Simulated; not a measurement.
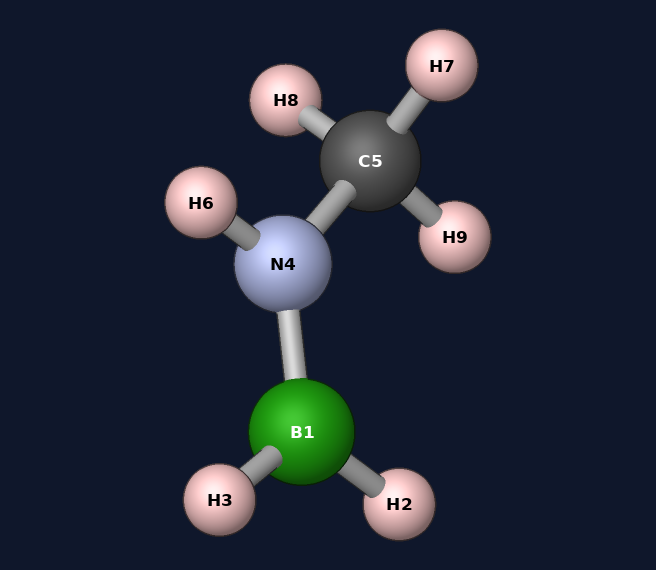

The questions are on Mulliken charges. Computed geometry: PBE0-D4/def2-TZVP optimisation. No frequency run is at hand to confirm it as a minimum. Properties computed with RKS PBE0-D4/def2-TZVP.

### Which atom carries the highest charge (most positive or least negative)?

H6 (0.22 e).

### And the lowest?

C5 (−0.26 e).

Give the Mulliken charges atom by atom.

```
atom  value (e)
  B1      −0.08
  H2      −0.01
  H3      −0.01
  N4      −0.25
  C5      −0.26
  H6       0.22
  H7       0.13
  H8       0.13
  H9       0.14
```

Mulliken values depend strongly on the basis set and can even reverse the polarity of a bond.

Time and hardware: the PBE0-D4/def2-TZVP relaxation behind this (9 atoms in its input) needed 8.5 s on 4 threads of Intel Xeon at 2.5 GHz. The host was shared, so the time is rough. The program was a development build.
